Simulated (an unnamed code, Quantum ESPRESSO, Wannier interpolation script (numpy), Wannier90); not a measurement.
# 1 ML Fe on Ta(001), 1 substrate layers: intrinsic Hall effects, part 2 of 3

Wanted: a Wannier model of 1 ML Fe on Ta(001), 1 substrate layers with spin–orbit coupling, checked against the run, and its Hall response.

Quantum ESPRESSO and Wannier90; PBE, plane waves, spinors with spin–orbit coupling; Wannier interpolation.

So far. Step 2 (The state with spin–orbit coupling): The run ends ferrimagnetic, in the typed pattern.

### 7. Check of the interpolation

Level of this step: PBE plane-wave DFT on spinors with spin-orbit coupling, PseudoDojo norm-conserving fully relativistic potentials; Wannier interpolation (Wannier90).

Before any sum the model is held against the path.

w.win

```
(the same file with)
geninterp = true
```

On the command line:

```bash
$ OMP_NUM_THREADS=1 postw90.x w > geninterp.out
```

Log:

```text
[excerpt: banners, tables of k-points and intermediate centres left out]
                                    SYSTEM
                                    ------
                              Lattice Vectors (Ang)
                    a_1     3.302560   0.000000   0.000000
                    a_2     0.000000   3.302560   0.000000
                    a_3     0.000000   0.000000  15.335260
                   Unit Cell Volume:     167.26019  (Ang^3)
                        Reciprocal-Space Vectors (Ang^-1)
                    b_1     1.902520   0.000000   0.000000
                    b_2     0.000000   1.902520   0.000000
                    b_3     0.000000   0.000000   0.409721
 *----------------------------------------------------------------------------*
 |   Site       Fractional Coordinate          Cartesian Coordinate (Ang)     |
 +----------------------------------------------------------------------------+
 | ta   1   0.00000   0.00000   0.45646   |    0.00000   0.00000   6.99999    |
 | fe   1   0.50000   0.50000   0.54354   |    1.65128   1.65128   8.33527    |
 *----------------------------------------------------------------------------*
 *-------------------------------- POSTW90 -----------------------------------*
 |  Number of Wannier Functions               :                36             |
 |  Number of electrons per state             :                 1             |
 |  Scissor shift applied to conduction bands :             0.000             |
 |  Number of valence bands                   :       not defined             |
 |  Fermi energy (eV)                         :             0.000             |
 |  Output verbosity (1=low, 5=high)          :                 1             |
 |  Timing Level (1=low, 5=high)              :                 1             |
[... cut ...]
 *----------------------------------------------------------------------------*
 *----------------------------------------------------------------------------*
 *------------------------Generic Band Interpolation--------------------------*
 |  Compute Properties at given k-points      :                 T             |
 |  Calculate band gradients                  :                 F             |
 |  Write data into a single file             :                 T             |
 *----------------------------------------------------------------------------*
 *---------------------------------- K-MESH ----------------------------------*
 +----------------------------------------------------------------------------+
 |                    Distance to Nearest-Neighbour Shells                    |
 |                    ------------------------------------                    |
 |          Shell             Distance (Ang^-1)          Multiplicity         |
 |          -----             -----------------          ------------         |
 +----------------------------------------------------------------------------+
 | The b-vectors are chosen automatically                                     |
 | The following shells are used:                       1,  2                 |
 +----------------------------------------------------------------------------+
 |                        Shell   # Nearest-Neighbours                        |
 |                        -----   --------------------                        |
 |                          1               2                                 |
 |                          2               4                                 |
 +----------------------------------------------------------------------------+
 | Completeness relation is fully satisfied [Eq. (B1), PRB 56, 12847 (1997)]  |
 +----------------------------------------------------------------------------+
 |                  b_k Vectors (Ang^-1) and Weights (Ang^2)                  |
 |                  ----------------------------------------                  |
 |            No.         b_k(x)      b_k(y)      b_k(z)        w_b           |
 |            ---        --------------------------------     --------        |
 +----------------------------------------------------------------------------+
 |                           b_k Directions (Ang^-1)                          |
 |                           -----------------------                          |
 |            No.           x           y           z                         |
 |            ---        --------------------------------                     |
 +----------------------------------------------------------------------------+
 Reading restart information from file w.chk :
 written on   at 22:10:00 ... done
 *---------------------------------------------------------------------------*
 |                      Generic Band Interpolation routines                  |
 *---------------------------------------------------------------------------*
 |                                All done.                                  |
 *---------------------------------------------------------------------------*
 *===========================================================================*
 *===========================================================================*
 All done: postw90 exiting
```

Wannier model against the run's bands. Electronic bands along the path, in eV, zero at the Fermi level; # counts the bands kept:

| point | #10 | #11 | #12 | #13 | #14 | #15 | #16 | #17 |
| --- | --- | --- | --- | --- | --- | --- | --- | --- |
| Γ | -1.19 | -0.34 | -0.29 | -0.19 | -0.04 | 0.11 | 0.36 | 0.73 |
| X | -0.93 | -0.89 | -0.84 | -0.84 | 0.18 | 0.97 | 1.03 | 1.03 |
| M | -1.30 | -0.42 | -0.30 | 0.12 | 0.23 | 1.01 | 1.33 | 1.46 |
| Γ | -1.19 | -0.34 | -0.29 | -0.19 | -0.04 | 0.11 | 0.36 | 0.73 |

The same for DFT:

| point | #10 | #11 | #12 | #13 | #14 | #15 | #16 | #17 |
| --- | --- | --- | --- | --- | --- | --- | --- | --- |
| Γ | -1.19 | -0.34 | -0.29 | -0.19 | -0.04 | 0.11 | 0.36 | 0.73 |
| X | -0.93 | -0.89 | -0.84 | -0.84 | 0.18 | 0.97 | 1.03 | 1.03 |
| M | -1.30 | -0.42 | -0.30 | 0.12 | 0.23 | 1.01 | 1.33 | 1.46 |
| Γ | -1.19 | -0.34 | -0.29 | -0.19 | -0.04 | 0.11 | 0.36 | 0.73 |

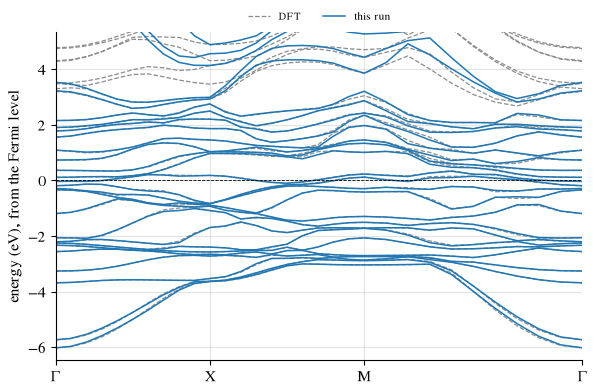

Electronic bands along the path; dashed: DFT.

This step gave:

```yaml
miss_along_the_path_near_the_fermi_energy_r_m_s: 0.0218 eV
miss_along_the_path_near_the_fermi_energy_largest: 0.116 eV
```

### 8. Hall conductivity by postw90

postw90 sums the same curvature point by point at zero temperature, here on a coarse mesh as a check of size and sign.

w.win

```
(the same file with)
berry = true
berry_task = ahc
berry_kmesh = 48 48 1
berry_curv_adpt_kmesh = 3
berry_curv_adpt_kmesh_thresh = 100
fermi_energy_min = -0.9443
fermi_energy_max = 1.0557
fermi_energy_step = 0.1
```

On the command line:

```bash
$ OMP_NUM_THREADS=1 mpirun -n 2 postw90.x w > ahc.out
```

Log:

```text
[excerpt: banners, tables of k-points and intermediate centres left out]
                                    SYSTEM
                                    ------
                              Lattice Vectors (Ang)
                    a_1     3.302560   0.000000   0.000000
                    a_2     0.000000   3.302560   0.000000
                    a_3     0.000000   0.000000  15.335260
                   Unit Cell Volume:     167.26019  (Ang^3)
                        Reciprocal-Space Vectors (Ang^-1)
                    b_1     1.902520   0.000000   0.000000
                    b_2     0.000000   1.902520   0.000000
                    b_3     0.000000   0.000000   0.409721
 *----------------------------------------------------------------------------*
 |   Site       Fractional Coordinate          Cartesian Coordinate (Ang)     |
 +----------------------------------------------------------------------------+
 | ta   1   0.00000   0.00000   0.45646   |    0.00000   0.00000   6.99999    |
 | fe   1   0.50000   0.50000   0.54354   |    1.65128   1.65128   8.33527    |
 *----------------------------------------------------------------------------*
 *-------------------------------- POSTW90 -----------------------------------*
 |  Number of Wannier Functions               :                36             |
 |  Number of electrons per state             :                 1             |
 |  Scissor shift applied to conduction bands :             0.000             |
 |  Number of valence bands                   :       not defined             |
 |  Fermi energy     :      21 steps from   -0.944 to    1.056 eV             |
 |  Output verbosity (1=low, 5=high)          :                 1             |
 |  Timing Level (1=low, 5=high)              :                 1             |
[... cut ...]
 ==========     0.0000    -0.0000  -564.2083
 Fermi energy (ev):    0.0557
  Points triggering refinement:    4( 0.17%)
 AHC (S/cm)       x          y          z
 ==========     0.0000    -0.0000    37.4009
 Fermi energy (ev):    0.1557
  Points triggering refinement:    6( 0.26%)
 AHC (S/cm)       x          y          z
 ==========     0.0115     0.0115   276.7224
 Fermi energy (ev):    0.2557
  Points triggering refinement:   10( 0.43%)
 AHC (S/cm)       x          y          z
 ==========    -0.3795    -0.3795  -181.8617
 Fermi energy (ev):    0.3557
  Points triggering refinement:    8( 0.35%)
 AHC (S/cm)       x          y          z
 ==========    -0.0000     0.0000   158.2011
 Fermi energy (ev):    0.4557
  Points triggering refinement:   24( 1.04%)
 AHC (S/cm)       x          y          z
 ==========    -0.0000     0.0000   699.6515
 Fermi energy (ev):    0.5557
  Points triggering refinement:   44( 1.91%)
 AHC (S/cm)       x          y          z
 ==========     0.0000    -0.0000  1459.1649
 Fermi energy (ev):    0.6557
  Points triggering refinement:   28( 1.22%)
 AHC (S/cm)       x          y          z
 ==========    -0.0000     0.0000   184.6582
 Fermi energy (ev):    0.7557
  Points triggering refinement:   12( 0.52%)
 AHC (S/cm)       x          y          z
 ==========    -0.0000     0.0000    23.4326
 Fermi energy (ev):    0.8557
  Points triggering refinement:    8( 0.35%)
 AHC (S/cm)       x          y          z
 ==========    -0.0000     0.0000   162.1293
 Fermi energy (ev):    0.9557
  Points triggering refinement:   16( 0.69%)
 AHC (S/cm)       x          y          z
 ==========    -0.0000    -0.0000   271.0808
 Fermi energy (ev):    1.0557
  Points triggering refinement:   14( 0.61%)
 AHC (S/cm)       x          y          z
 ==========    -0.0000    -0.0000   581.8515
 *===========================================================================*
 *===========================================================================*
 All done: postw90 exiting
```

T = 0 K, mesh [48, 48, 1]. The anomalous Hall conductivity, xy by shift of the Fermi energy, zero at the Fermi energy typed for the model:

| shift of the Fermi energy (eV) | anomalous Hall conductivity, xy (e²/h) |
| --- | --- |
| -1.000 | -2.27 |
| -0.900 | 0.811 |
| -0.800 | 0.619 |
| -0.700 | 1.22 |
| -0.600 | 0.308 |
| -0.500 | -1.62 |
| -0.400 | 0.611 |
| -0.300 | -1.50 |
| -0.200 | 0.829 |
| -0.100 | -2.23 |
| 0.000 | 0.148 |
| 0.100 | 1.09 |
| 0.200 | -0.72 |
| 0.300 | 0.626 |
| 0.400 | 2.77 |
| 0.500 | 5.78 |
| 0.600 | 0.731 |
| 0.700 | 0.093 |
| 0.800 | 0.642 |
| 0.900 | 1.07 |
| 1.000 | 2.30 |

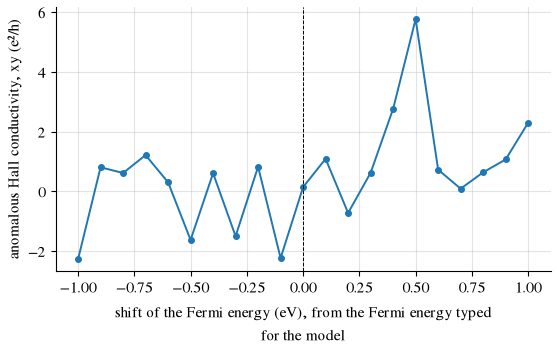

Anomalous Hall conductivity, xy, plotted against shift of the Fermi energy.

The scan is centred on the Fermi energy typed for the model. At zero temperature and on this coarse mesh it is a rough check: at zero shift it gives 0.148 against -0.176 from the script's dense sum, the other sign, so this small value isn't confirmed.

(Continued in part 3 of 3.)

[Logs and program files are shortened in this print: banners, set-up blocks, solver, clock and traceback lines can be left out without a mark of their own.]

[Logs are printed without paths, hosts, clocks, repeated set-up lines and the standing remarks that a program may print on its own settings, such as how far it seeks lower states.]

[Hosts, paths, dates, database ids (printed as entryN), source tags and the programs' standing remarks are cut or masked in the printed files.]

[Where a cell is said to come from a database of computed structures, the database is the Materials Project.]

[Lattice constants of own cells that a recipe calls measured were typed without a cited source.]

[This study's Quantum ESPRESSO runs used version 7.5.]
